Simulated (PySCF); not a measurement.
# Spin–spin coupling calculation, with input and output: C$_{4}$H$_{4}$F$_{3}$N

C$_{4}$H$_{4}$F$_{3}$N, computed with PBE0/def2-SVPD indirect spin-spin coupling, non-relativistic, gas phase (PySCF 2.14.0).

The geometry comes from this level: GFN2-xTB. Figures and captions count atoms from 1; the log counts them from 0 in places.

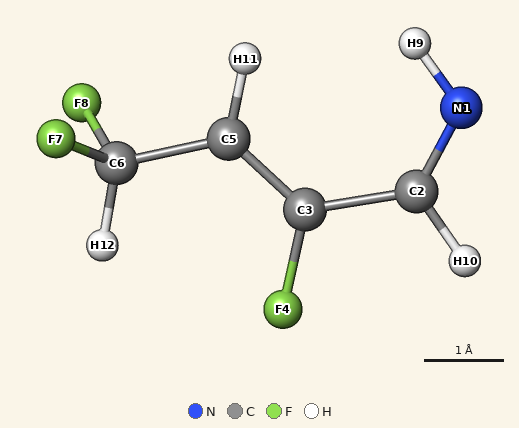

The structure as given in the input (ball-and-stick view, seen at a tilt; atoms are numbered from 1 in the order of the input). Bond lengths as drawn: C–C 1.33 to 1.50 Å, C–F 1.35 to 1.36 Å, C–H 1.08 to 1.10 Å, C–N 1.25 Å and H–N 1.02 Å.

**The input**
```
{"job": {"kind": "j", "xc": "PBE0", "basis": "def2-SVPD"}, "charge": 0, "multiplicity": 1}
N     -2.539678     0.262758     0.791394
C     -1.946411    -0.398579    -0.092831
C     -0.508661    -0.430716    -0.404259
F     -0.201474    -1.260249    -1.418035
C      0.456337     0.257593     0.204502
C      1.903650     0.170191    -0.167255
F      2.372661     1.394012    -0.518323
F      2.639828    -0.217260     0.904830
H     -1.957010     0.859501     1.375505
H     -2.552646    -1.040425    -0.725750
H      0.226552     0.928371     1.017510
H      2.108050    -0.525883    -0.993315
```

The first line tells a small driver script what to run in PySCF; the rest is the geometry in Å.

Run as:
```bash
OMP_NUM_THREADS=1 python <driver script> task.json out
```

**The program's output**
```
coarse grid: 11144 points
cycle   1  E = -508.0047558798  dE =  1.168e+00  |g| = 7.785e-01  |ddm| = 5.857e+00
cycle   2  E = -507.8439023537  dE =  1.609e-01  |g| = 1.223e+00  |ddm| = 3.604e+00
cycle   3  E = -508.1138455172  dE = -2.699e-01  |g| = 1.434e-01  |ddm| = 2.653e+00
cycle   4  E = -508.1177445151  dE = -3.899e-03  |g| = 6.762e-02  |ddm| = 4.428e-01
cycle   5  E = -508.1186947323  dE = -9.502e-04  |g| = 1.456e-02  |ddm| = 2.134e-01
cycle   6  E = -508.1187367386  dE = -4.201e-05  |g| = 3.352e-03  |ddm| = 3.980e-02
cycle   7  E = -508.1187391528  dE = -2.414e-06  |g| = 6.905e-04  |ddm| = 7.663e-03
final grid: 112128 points
cycle   8  E = -508.1842200422  dE = -3.876e-05  |g| = 7.858e-03  |ddm| = 1.995e-01
cycle   9  E = -508.1842097437  dE =  1.030e-05  |g| = 1.117e-02  |ddm| = 3.928e-02
cycle  10  E = -508.1842327893  dE = -2.305e-05  |g| = 1.248e-03  |ddm| = 2.113e-02
cycle  11  E = -508.1842331160  dE = -3.267e-07  |g| = 4.247e-04  |ddm| = 2.993e-03
cycle  12  E = -508.1842331534  dE = -3.749e-08  |g| = 1.536e-04  |ddm| = 1.118e-03
cycle  13  E = -508.1842331581  dE = -4.631e-09  |g| = 3.056e-05  |ddm| = 4.413e-04
cycle  14  E = -508.1842331582  dE = -1.290e-10  |g| = 1.829e-05  |ddm| = 1.125e-04
```

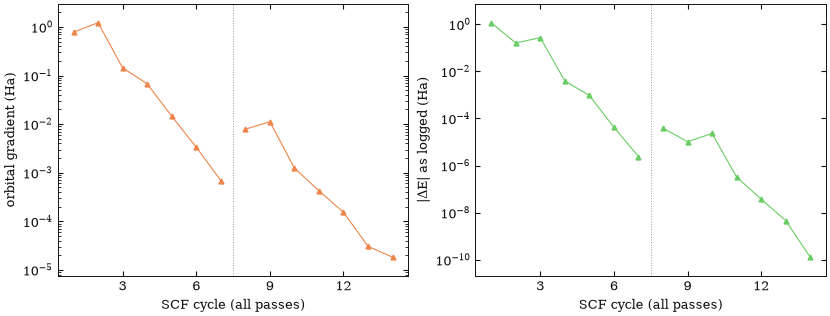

Convergence of the self-consistent field: orbital gradient and size of the energy change against the SCF cycle. The dotted line marks the change from a coarse to the final integration grid. The first 7 cycles use a coarse grid, the final grid takes over at cycle 8, and the field converges after 14 cycles in all.

```
converged SCF energy = -508.1842331582

Indirect spin-spin couplings (Hz)
  i      j    bonds     total        FC       PSO       DSO        SD
  0 N    1 C    1    -38.332   -43.289     7.281    -0.054    -2.270
  0 N    2 C    2     10.454    10.143    -0.551     0.013     0.850
  0 N    3 F    3      7.675     9.236    -3.278     0.163     1.554
  0 N    4 C    3     -7.622    -5.521    -0.194     0.003    -1.909
  0 N    5 C    4      1.044     1.064    -0.010     0.015    -0.025
  0 N    6 F    5     -4.539    -5.412     0.239     0.058     0.576
  0 N    7 F    5     -4.448    -5.325     0.243     0.057     0.577
  0 N    8 H    1    -67.392   -67.217    -0.080    -0.265     0.170
  0 N    9 H    2     -9.726   -11.016     1.311     0.221    -0.242
  0 N   10 H    4      1.190     1.234     0.030    -0.066    -0.010
  1 C    2 C    1    138.020   139.647    -1.954     0.328         -
  1 C    3 F    2     97.636    95.774    -1.447     0.029     3.281
  1 C    4 C    2      1.812     1.525     0.283     0.004         -
  1 C    5 C    3      7.491     7.491     0.030    -0.030         -
  1 C    6 F    4     -9.006    -9.422     0.050    -0.165     0.531
  1 C    7 F    4     -8.852    -9.262     0.041    -0.165     0.535
  1 C    8 H    2    -17.733   -14.663    -2.355    -0.715         -
  1 C    9 H    1    222.777   222.243    -0.502     1.036         -
  1 C   10 H    3      5.186     5.242    -0.112     0.056         -
  1 C   11 H    4     -0.423    -0.359     0.139    -0.204         -
  2 C    3 F    1   -431.689  -418.769   -10.813     1.015    -3.122
  2 C    4 C    1    216.394   224.256    -8.176     0.313         -
  2 C    5 C    2     -4.316    -4.309    -0.072     0.066         -
  2 C    6 F    3     32.201    33.075     2.355    -0.148    -3.080
  2 C    7 F    3     32.131    32.975     2.385    -0.150    -3.079
  2 C    8 H    3     18.259    18.066     0.047     0.146         -
  2 C    9 H    2      2.474     2.689    -0.190    -0.025         -
  2 C   10 H    2     -0.544     1.056    -1.459    -0.141         -
  2 C   11 H    3      1.812     2.091    -0.439     0.160         -
  3 F    4 C    2     71.014    78.921   -21.224    -0.106    13.422
  3 F    5 C    3     19.481    20.747    -1.971     0.252     0.454
  3 F    6 F    4     22.972    34.621    -7.291    -0.540    -3.818
  3 F    7 F    4     22.594    34.157    -7.141    -0.553    -3.870
  3 F    8 H    4      2.773     2.299     1.454    -1.407     0.427
  3 F    9 H    3      3.841     4.318    -0.457     0.397    -0.416
  3 F   10 H    3     25.759    31.712    -4.408    -2.109     0.564
  3 F   11 H    4      0.800     0.500    -1.175     1.705    -0.230
  4 C    5 C    1    129.738   130.796    -1.415     0.357         -
  4 C    6 F    2     46.573    46.534    -2.122     0.093     2.068
  4 C    7 F    2     47.144    47.061    -2.078     0.093     2.068
  4 C    8 H    4     -3.512    -3.384    -0.504     0.376         -
  4 C    9 H    3      4.256     4.332     0.375    -0.450         -
  4 C   10 H    1    211.465   210.385    -0.086     1.166         -
  4 C   11 H    2      3.247     3.465    -0.231     0.012         -
  5 C    6 F    1   -352.282  -355.720    -8.095     1.106    10.426
  5 C    7 F    1   -351.910  -355.415    -8.051     1.106    10.450
  5 C    8 H    5      0.877     0.874     0.001     0.002         -
  5 C    9 H    4      1.980     2.041     0.163    -0.224         -
  5 C   10 H    2     -8.421    -8.260    -0.225     0.064         -
  5 C   11 H    1    229.748   228.957    -0.747     1.538         -
  6 F    7 F    2    595.772   395.067   127.106    -0.485    74.084
  6 F    8 H    6     -2.806    -2.822    -0.005    -0.074     0.095
  6 F    9 H    5      2.379     2.624     0.621    -0.923     0.058
  6 F   10 H    3     11.931    11.404    -0.131    -0.064     0.721
  6 F   11 H    2     71.590    74.642     0.733    -0.736    -3.049
  7 F    8 H    6     -2.751    -2.773    -0.017    -0.061     0.100
  7 F    9 H    5      2.312     2.564     0.619    -0.928     0.057
  7 F   10 H    3     12.293    11.778    -0.146    -0.046     0.707
  7 F   11 H    2     71.503    74.552     0.736    -0.734    -3.050
  8 H    9 H    3     20.012    21.879     2.271    -4.138         -
  8 H   10 H    5      1.768     0.778    -2.446     3.436         -
  8 H   11 H    6     -0.224    -0.007     0.593    -0.810         -
  9 H   10 H    4     -0.548    -0.020     1.189    -1.716         -
  9 H   11 H    5     -0.259    -0.040     0.665    -0.885         -
 10 H   11 H    3      5.066     5.954     1.767    -2.655         -
```

**Summary**

```json
{"quantity": "outcome", "value": "converged"}
{"quantity": "total energy", "value": "−508.184233 hartree"}
{"quantity": "HOMO", "value": "−8.41 eV"}
{"quantity": "LUMO", "value": "−2.46 eV"}
{"quantity": "dipole moment", "value": "0.62 D"}
{"quantity": "hardware", "value": "1 CPU thread, shared host"}
{"quantity": "wall time", "value": "41 s"}
{"quantity": "peak memory", "value": "0.86 GiB"}
```

**Remarks**

Settings chosen away from the usual ones: PBE0/def2-SVPD.

Hardware used: one thread of Arm Neoverse V1. The machine was shared with other jobs.
